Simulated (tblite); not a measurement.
**GaBrCl2: frequency calculation**

GaBrCl2, SMILES [Cl][Ga]([Cl])[Br], computed with GFN1-xTB, R-SCC (tblite 0.8.0).

The geometry was optimised with GFN1-xTB.

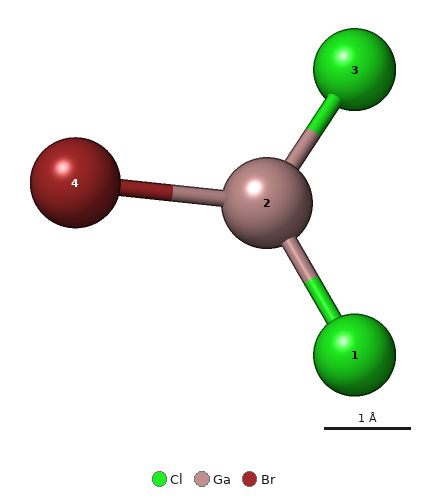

The structure (ball-and-stick view, seen at an oblique angle; atoms are numbered from 1 in the order of the input). Sticks mark near contacts. Bond lengths as drawn: Br–Ga 2.31 Å and Cl–Ga 2.11 Å.

### Summary

```json
{"quantity": "outcome", "value": "converged"}
{"quantity": "total energy", "value": "−13.897781 hartree"}
{"quantity": "basis functions", "value": "36"}
{"quantity": "largest force", "value": "0.001 eV/Å"}
{"quantity": "HOMO", "value": "−12.41 eV"}
{"quantity": "LUMO", "value": "−7.21 eV"}
{"quantity": "zero-point energy", "value": "0.003397 hartree"}
{"quantity": "dipole moment", "value": "0.03 D"}
{"quantity": "wavenumbers, lowest and highest", "value": "90 and 447 cm⁻¹"}
{"quantity": "hardware", "value": "1 thread of Intel Xeon @ 2.70GHz, 189 GiB of memory available, shared host"}
{"quantity": "peak memory", "value": "0.067 GiB"}
```

### The input (script.py)
```python
"""GFN1-xTB harmonic vibrations"""
import json
import numpy as np
from tblite.interface import Calculator
from tblite.interface import symbols_to_numbers
from ase.data import atomic_masses

symbols = list(map(str, np.loadtxt("molecule.xyz", skiprows=2, usecols=0, dtype=str, ndmin=1)))
numbers = np.array(symbols_to_numbers(symbols))
positions = np.loadtxt("molecule.xyz", skiprows=2, usecols=(1, 2, 3), ndmin=2) / 0.5291772

calculator = Calculator("GFN1-xTB", numbers, positions, charge=0, uhf=0)
calculator.set("verbosity", 0)
calculator.set("accuracy", 0.01)
res = calculator.singlepoint()
h = 0.005  # bohr
n = positions.size
H, D = np.zeros((n, n)), np.zeros((n, 3))
for a in range(n):
    g, d = [], []
    for sign in (1, -1):
        x = positions.ravel().copy()
        x[a] += sign * h
        calculator.update(x.reshape(-1, 3))
        y = calculator.singlepoint()
        g.append(y.get('gradient').ravel())
        d.append(y.get('dipole'))
    H[a], D[a] = (g[0] - g[1]) / (2 * h), (d[0] - d[1]) / (2 * h)
mass = np.repeat(atomic_masses[numbers], 3)
H = (H + H.T) / 2 / np.sqrt(np.outer(mass, mass))
# project out translations and rotations
com = positions - atomic_masses[numbers] @ positions / atomic_masses[numbers].sum()
T = [np.tile(v, len(numbers)) for v in np.eye(3)] + [np.cross(com, v).ravel() for v in np.eye(3)]
U, sv, _ = np.linalg.svd((np.array(T) * np.sqrt(mass)).T)
Q = U[:, (sv > 1e-3 * sv.max()).sum():]
w, V = np.linalg.eigh(Q.T @ H @ Q)
freq = np.sign(w) * np.sqrt(np.abs(w)) * 5140.487
inten = (((Q @ V).T / np.sqrt(mass)) @ D) ** 2
inten = inten.sum(axis=1) * 974.88
print(f"E = {res.get('energy'):.8f} Eh, max gradient {np.abs(res.get('gradient')).max():.2e} Eh/bohr")
print("mode   frequency/cm^-1   IR/(km/mol)")
for i, (v, s) in enumerate(zip(freq, inten), 1):
    print(f"{i:4d} {v:14.2f} {s:14.3f}")
zpe = freq[freq > 0].sum() / 2 / 219474.63
print(f"imaginary modes: {(freq < -10).sum()}, zero-point energy {zpe:.6f} Eh = {zpe * 27.211386:.4f} eV")
out = {k: np.asarray(res.get(k)).tolist() for k in ("energy", "gradient", "charges", "dipole", "orbital-energies", "orbital-occupations")}
out.update(symbols=symbols, positions=(positions * 0.529177210903).tolist(), frequencies=freq.tolist(), intensities=inten.tolist(), zpe=zpe)
json.dump(out, open("results.json", "w"))
```

### File molecule.xyz
```
4

Cl     1.298394     0.312108     1.665964
Ga     0.033004    -0.052198     0.019629
Cl    -0.396543    -2.036335    -0.548747
Br    -0.879454     1.716126    -1.157147
```

Command:
```bash
python script.py
```

### Output
```
E = -13.89778083 Eh, max gradient 1.91e-05 Eh/bohr
mode   frequency/cm^-1   IR/(km/mol)
   1          90.23         32.549
   2          93.59         12.496
   3         112.31         15.751
   4         314.89          6.046
   5         433.76         87.553
   6         446.53        164.766
imaginary modes: 0, zero-point energy 0.003397 Eh = 0.0924 eV
```

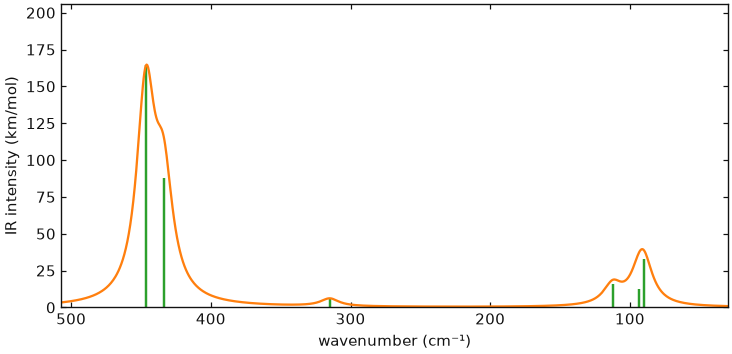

Harmonic infrared spectrum, unscaled: sticks (degenerate modes added up, dark ones marked on the axis) with a Lorentzian envelope of 16 cm⁻¹ full width, scaled to the tallest stick. 6 modes from 90 to 447 cm⁻¹, none imaginary. The strongest line is at 447 cm⁻¹ (165 km/mol). All modes, in cm⁻¹ (km/mol): 90 (33), 94 (12.5), 112 (15.8), 315 (6.0), 434 (88), 447 (165).

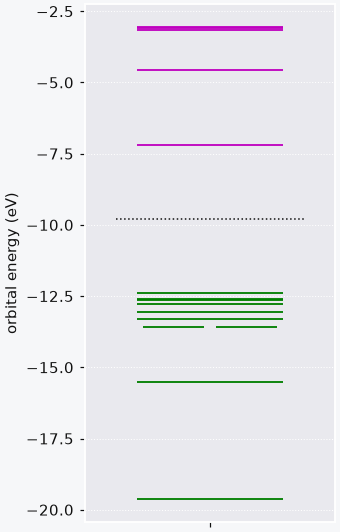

Orbital energies near the frontier; the dotted line parts filled from empty levels, and levels within 0.02 eV of each other stand side by side. Highest filled −12.41 eV, lowest empty −7.21 eV, 5.20 eV apart.

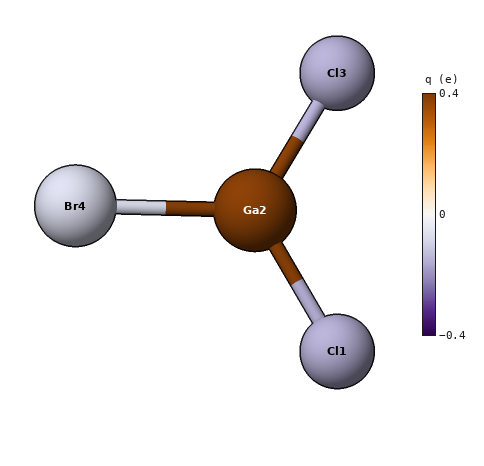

Mulliken charges, as the colour of each atom (ball-and-stick view, seen at a tilt; atoms are numbered from 1 in the order of the input). By element: Cl −0.15, Ga +0.38 and Br −0.08 e.

Time and hardware: the tblite run behind this (4 atoms in its input) took 0.45 s of wall time on one thread of Intel Xeon at 2.7 GHz. The machine was shared, so the time is rough.
